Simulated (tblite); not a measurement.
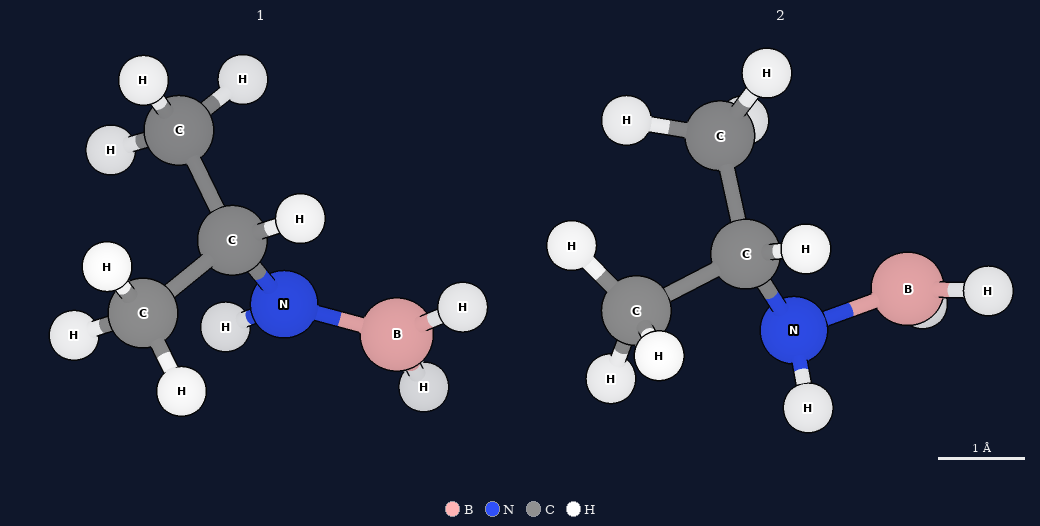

Two geometries of C3H10BN, drawn at one scale. One is the start of a relaxation, the other its converged end. The picture is a ball-and-stick view, seen from a free direction.

Level of theory: GFN2-xTB geometry optimisation, gas phase (tblite 0.8.0). 

Q: Which of the two is the end point?

A: Structure 1 is the relaxed one. An H atom moves most after the best rigid fit: 1.79 Å. Largest moves by element: H 1.79 Å, B 0.60 Å, C 0.36 Å, N 0.36 Å. Among the contacts that change: B–N 1.522 → 1.376 Å, H–N 1.050 → 1.011 Å, C–H 1.115 → 1.089 Å, B–H 1.198 → 1.172 Å. Bond angles that change, for instance: B–N–C 113.0° → 128.0°, B–N–H 107.8° → 120.7°, C–C–H 115.8° → 110.2°. Among other motions, groups turn about C–C by about 60°, C–C by about 45°. The energy falls by 192.2 kJ/mol in 135 geometry steps. The run took 1.4 s on 1 thread of Intel(R) Xeon(R) Processor @ 2.70GHz (shared host).
